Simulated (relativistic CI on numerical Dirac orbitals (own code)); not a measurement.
```
atom Os  Z=76  charge=4  electrons=72
nucleus A=192  rms_radius_fm=5.4126
hamiltonian dirac-coulomb  breit=on  qed=on  c_scale=1
orbitals kli  potential=per-configuration
slater_scale 0.9
correlation none
mixing on
configurations
  [Xe] 4f14 5d4
  [He] 2s2 2p5 3s2 3p6 3d10 4s2 4p6 4d10 4f14 5s2 5p6 5d5
end
absorption L2,3 T=80 lorentz=7.5 gauss=1
crystal_field Td 10Dq=-18000
```

Multiplet model: relativistic Dirac–Coulomb–Breit theory, one configuration a step, Slater integrals scaled by 0.9, 80 K, Voigt broadening (Lorentzian 7.5 eV, Gaussian 1 eV full widths), computed with a radial Dirac CI code.

The L₂,₃ X-ray absorption spectrum that results, with the strongest transitions as sticks:

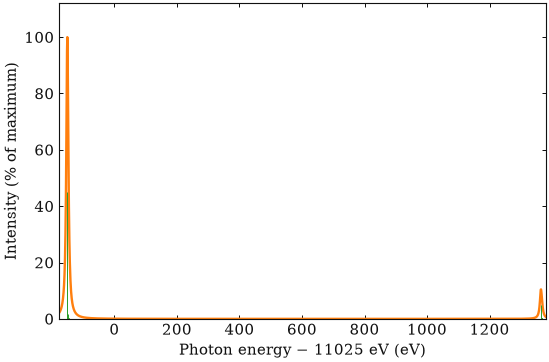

The main maxima lie at 10874.4 eV (100) and 12389.3 eV (10), heights in % of the largest; the centroid is at 11024.6 eV. The lower edge holds 0.90 of the intensity (branching ratio, edges parted at 11637 eV), and the core spin-orbit splitting of the orbitals is 1550 eV. The ground state has S = 0.88.

Caveat: free-ion energies, so absolute edge positions are off by a few eV from solids.
